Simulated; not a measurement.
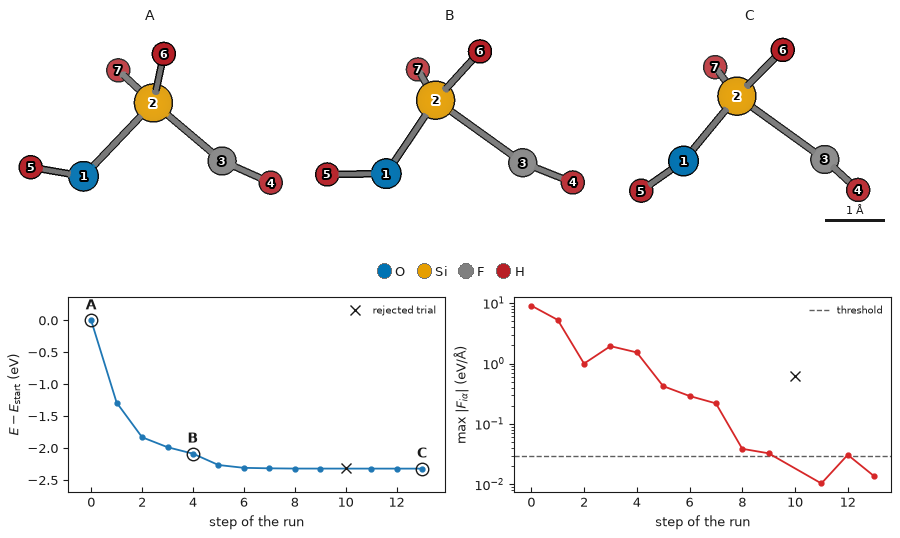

Frames of a relaxation of SiH$_{4}$OF (charge +1), marked on the history of the run. Style: ball-and-stick. Shown at a tilt.

The calculation used RKS PBE-D4/def2-SVP. Set-up: force threshold 0.03 eV/Å; at most 250 steps.

### Describe the path.

The largest move after the best rigid fit is that of H5, 0.59 Å. By element the largest moves are H 0.59 Å, O 0.43 Å, Si 0.33 Å, F 0.28 Å. Near-neighbour distances that change, for instance: Si2–F3 1.563 → 1.975 Å, O1–Si2 1.816 → 1.620 Å, F3–H4 0.910 → 0.958 Å, Si2–H6 1.465 → 1.480 Å. Bond angles that change, for instance: Si2–F3–H4 160.9° → 123.3°, F3–Si2–H7 114.1° → 93.5°, F3–Si2–H6 114.3° → 96.8°. Among other motions, groups turn about O1–Si2 by about 90°. After 12 accepted moves (13 points after the start) the energy has fallen by 2.319 eV. The largest force component goes from 9.1 to 0.014 eV/Å. The line search rejected the trial step at point 10 of the run, counted from 0. The run took 15 s on 2 threads of Arm Neoverse V1 (shared host). From step 0 to 4: Si2 moves most (0.34 Å), energy −2.085 eV. From step 4 to 13: H5 moves most (0.40 Å), energy −0.234 eV.

```tsv
step	E − E(0), eV	largest force component, eV/Å	note
0	0.0000	9.0627	
1	-1.2857	5.2701	
2	-1.8278	0.9959	
3	-1.9837	1.9374	
4	-2.0851	1.5264	
5	-2.2623	0.4225	
6	-2.3068	0.2901	
7	-2.3144	0.2191	
8	-2.3181	0.0388	
9	-2.3185	0.0327	
10	-2.3099	0.6194	rejected
11	-2.3188	0.0104	
12	-2.3190	0.0308	
13	-2.3191	0.0137
```
